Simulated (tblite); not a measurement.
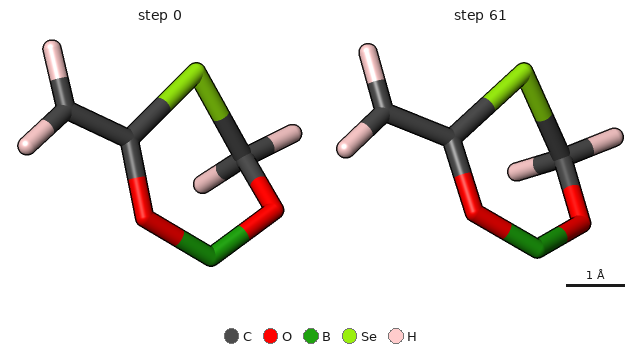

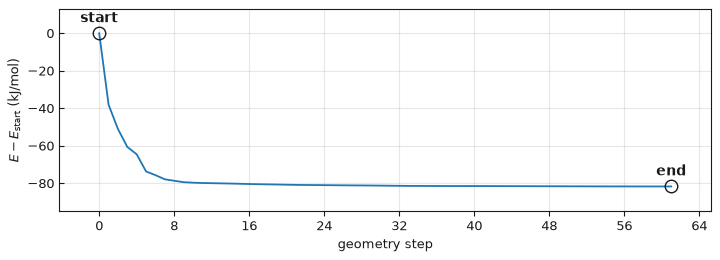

First and last geometry of a relaxation of C3H4BO2Se (multiplicity 2), with the history of the run. Style: stick. Shown from a free direction.

Method: GFN2-xTB geometry optimisation, gas phase in tblite. 

What do the curves and the structures tell?

Answer. It converged. The energy falls by 81.7 kJ/mol in 61 geometry steps. An O atom moves most after the best rigid fit: 0.39 Å. Largest moves by element: O 0.39 Å, B 0.30 Å, H 0.24 Å, Se 0.18 Å, C 0.07 Å. Near-neighbour distances that change, for instance: B–O 1.481 → 1.347 Å, B–Se 3.257 → 3.136 Å, C–O 1.392 → 1.355 Å, C–Se 1.948 → 1.984 Å. Among the angles between lasting bonds that change: B–O–C 109.0° → 122.4°, O–B–O 119.2° → 125.3°, O–C–Se 121.5° → 116.2°. The run took 0.25 s on 1 thread of Arm Neoverse V2, on a shared host.

| step | E − E(0), kJ/mol |
| --- | --- |
| 0 | 0.00 |
| 1 | -38.12 |
| 2 | -51.07 |
| 3 | -60.63 |
| 4 | -64.55 |
| 5 | -73.72 |
| 6 | -75.66 |
| 7 | -77.88 |
| 8 | -78.65 |
| 9 | -79.40 |
| 10 | -79.67 |
| 13 | -80.04 |
| 15 | -80.26 |
| 18 | -80.57 |
| 21 | -80.85 |
| 23 | -80.94 |
| 26 | -81.08 |
| 29 | -81.19 |
| 31 | -81.29 |
| 34 | -81.42 |
| 37 | -81.46 |
| 40 | -81.48 |
| 42 | -81.50 |
| 45 | -81.54 |
| 48 | -81.58 |
| 50 | -81.61 |
| 53 | -81.65 |
| 56 | -81.67 |
| 58 | -81.68 |
| 61 | -81.69 |
